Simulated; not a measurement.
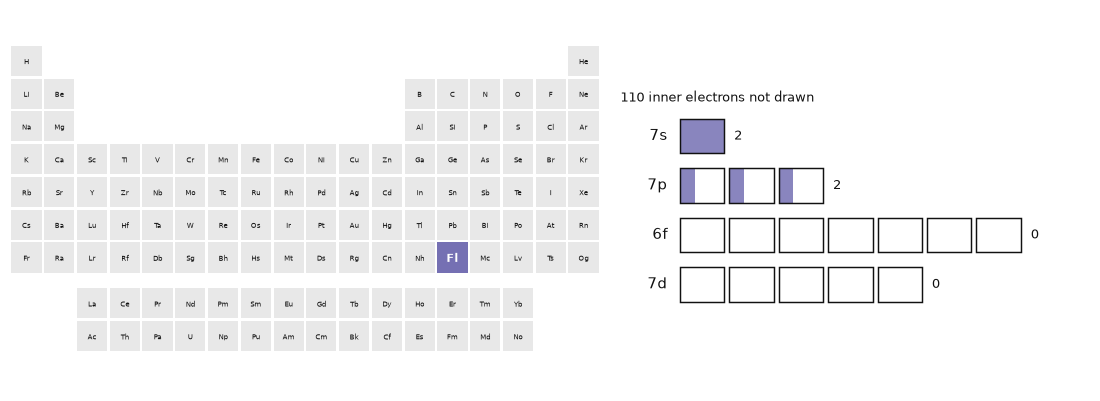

Fig. 1: Left, the place of flerovium in the periodic table; right, the outer shells as the input fills them: a box for each of the 2l + 1 orbitals, shaded by the share of the shell that is filled, with the electron count at the right.

# Atomic calculation for Fl

The neutral flerovium atom in the configuration [Rn] 5f14 6d10 7s2 7p2 (7p1/2: 2). The nucleus has an rms radius of 6.5186 fm. Computed at this level: Dirac Kohn-Sham, relativistic LDA (MacDonald-Vosko exchange, VWN5 correlation), spin-unpolarised, spherical densities, finite nucleus (the in-house radial solver).

**Log**
```
1s1/2   1   2.0000       -7309.47485662
2s1/2   1   2.0000       -1498.46934622
2p1/2   1   2.0000       -1463.69084808
2p3/2   1   4.0000       -1031.61510304
3s1/2   1   2.0000        -403.56761374
3p1/2   1   2.0000        -385.86452233
3p3/2   1   4.0000        -280.89161471
3d3/2   1   4.0000        -252.47692915
3d5/2   1   6.0000        -234.79140525
4s1/2   1   2.0000        -116.26628769
4p1/2   1   2.0000        -107.41370034
4p3/2   1   4.0000         -77.29177514
4d3/2   1   4.0000         -63.35512903
4d5/2   1   6.0000         -58.54616238
4f5/2   1   6.0000         -40.17210781
4f7/2   1   8.0000         -38.74181280
5s1/2   1   2.0000         -30.66164219
5p1/2   1   2.0000         -26.62992038
5p3/2   1   4.0000         -17.84838964
5d3/2   1   4.0000         -11.93100892
5d5/2   1   6.0000         -10.69362123
5f5/2   1   6.0000          -3.64118529
5f7/2   1   8.0000          -3.37010218
6s1/2   1   2.0000          -5.77212575
6p1/2   1   2.0000          -4.27524821
6p3/2   1   4.0000          -2.36675643
6d3/2   1   4.0000          -0.63908195
6d5/2   1   6.0000          -0.48175677
7s1/2   1   2.0000          -0.48895721
7p1/2   1   2.0000          -0.18886039
7p3/2   1   0.0000          -0.05844861
6f5/2   1   0.0000           0.00027128
6f7/2   1   0.0000           0.00027128
7d3/2   1   0.0000           0.00018454
7d5/2   1   0.0000           0.00018454
Etot -49544.468526636076
Ekin 71568.51110698456
Encl -138154.9403776253
Eh 17583.598855963217
Exc -541.6381119585612
err 9.82958829067055e-10
it 15
```

**Orbitals**

```tsv
orbital	occupation	energy (eV)	⟨r⟩ (bohr)	outer maximum (bohr)
1s	2	−198900.9	0.009561	0.00508
2s	2	−40775.4	0.03915	0.0337
2p1/2	2	−39829.1	0.03019	0.0217
2p3/2	4	−28071.7	0.04385	0.0340
3s	2	−10981.6	0.1040	0.0972
3p1/2	2	−10499.9	0.09581	0.0881
3p3/2	4	−7643.5	0.1201	0.112
3d3/2	4	−6870.2	0.1022	0.0843
3d5/2	6	−6389.0	0.1088	0.0901
4s	2	−3163.8	0.2230	0.215
4p1/2	2	−2922.9	0.2180	0.209
4p3/2	4	−2103.2	0.2623	0.253
4d3/2	4	−1724.0	0.2532	0.238
4d5/2	6	−1593.1	0.2648	0.249
4f5/2	6	−1093.1	0.2436	0.203
4f7/2	8	−1054.2	0.2490	0.208
5s	2	−834.346	0.4394	0.427
5p1/2	2	−724.637	0.4451	0.430
5p3/2	4	−485.679	0.5314	0.511
5d3/2	4	−324.659	0.5590	0.526
5d5/2	6	−290.988	0.5844	0.549
6s	2	−157.068	0.8895	0.841
6p1/2	2	−116.335	0.9431	0.879
5f5/2	6	−99.082	0.6665	0.584
5f7/2	8	−91.705	0.6823	0.596
6p3/2	4	−64.403	1.169	1.07
6d3/2	4	−17.390	1.496	1.26
7s	2	−13.305	2.226	1.92
6d5/2	6	−13.109	1.617	1.33
7p1/2	2	−5.139	2.819	2.26
7p3/2	0	−1.590	4.235	3.24
```

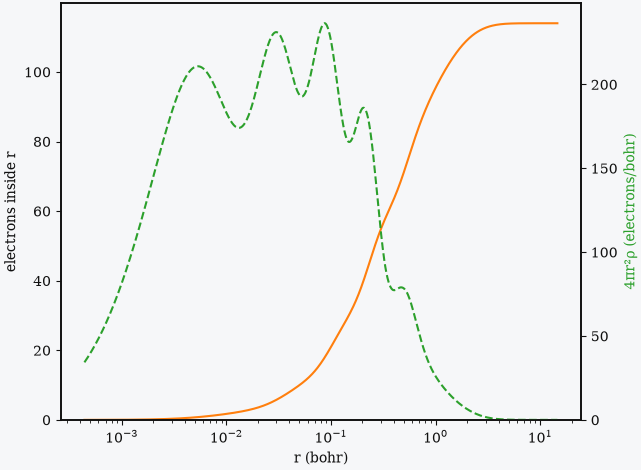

Fig. 2: The number of electrons inside radius r (solid) and the radial density 4πr²ρ (dashed). The count levels off at 114 electrons. Half of them lie within 0.321 bohr, 90 % within 1.36 bohr and 99 % within 3.10 bohr. The radial density has minima at 0.0132, 0.0526, 0.150 and 0.402 bohr, where the count stands at 2.3, 10.5, 30.4 and 63.7; these part the shells that the density resolves.

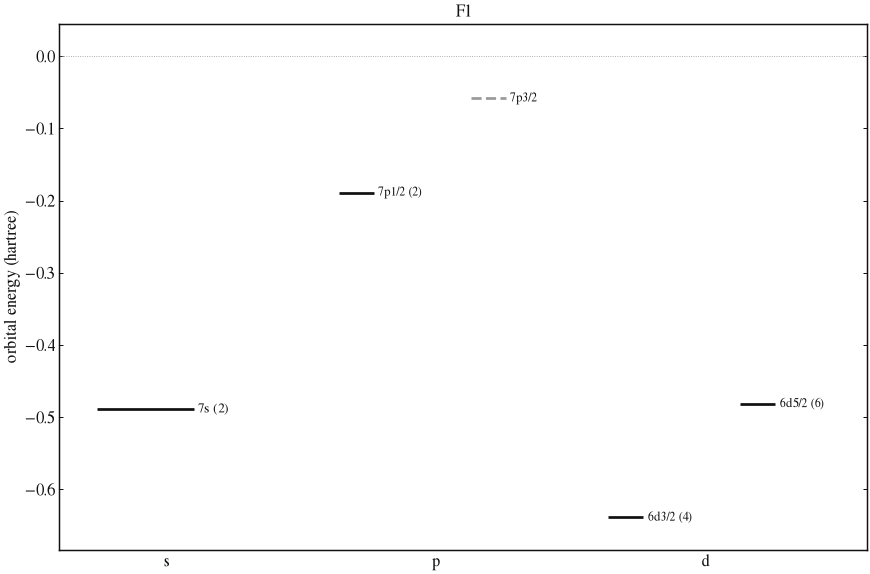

Fig. 3: The outer levels are drawn (occupations in brackets, the lower j at the left of each column, empty levels dashed). The highest occupied level is 7p1/2 at −0.189 hartree. From the top down the occupied levels run 7p1/2 (−0.189 hartree), 6d5/2 (−0.482 hartree), 7s (−0.489 hartree), 6d3/2 (−0.639 hartree). The lowest empty level drawn is 7p3/2 at −0.0584 hartree. Spin-orbit splittings: 7p 0.130 hartree, 6d 0.157 hartree.

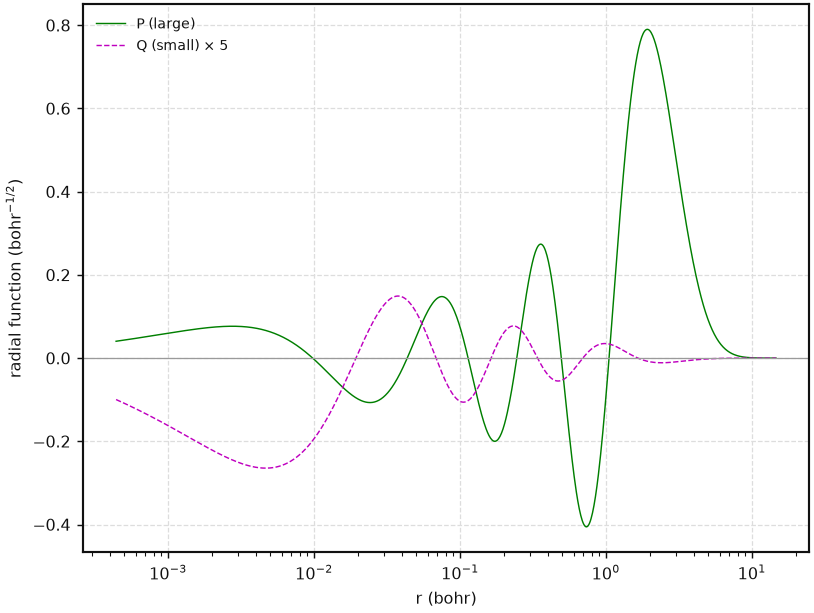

Fig. 4: The large and small radial components of the 7s1/2 spinor. The spinor has κ = −1: the large component has l = 0 and 6 radial nodes (r = 0.00978, 0.0434, 0.113, 0.244, 0.494 and 1.05 bohr), the small one has l = 1. The small component carries 0.014 % of the norm; ⟨r⟩ = 2.23 bohr and the eigenvalue is −13.3 eV.

**The input**
```
Z 114
configuration [Rn] 5f14 6d10 7s2 7p2 6f0 7d0
relativity Dirac
functional lda_x_rel,vwn5
spin unpolarised
j_filling energy
nucleus finite rms 6.5186 fm
c 137.035999084
```

Energies in input and log are in hartree, lengths in bohr (the nuclear radius in fm).

**Results in brief**

- outcome: converged
- total energy: −49544.4685 hartree
- kinetic energy: 71568.5111 hartree
- electron–nucleus energy: −138154.9404 hartree
- Hartree energy: 17583.5989 hartree
- exchange–correlation energy: −541.638112 hartree
- radius at density 0.001 e/bohr³: 4.46 bohr
- SCF iterations: 15
- hardware: 1 CPU thread, shared host

**Remarks**

The nucleus was changed on purpose (rms radius × 1.068), so it needn't be that of the element.

Cost: the run behind this took 0.31 s of wall time on one thread (processor not recorded).
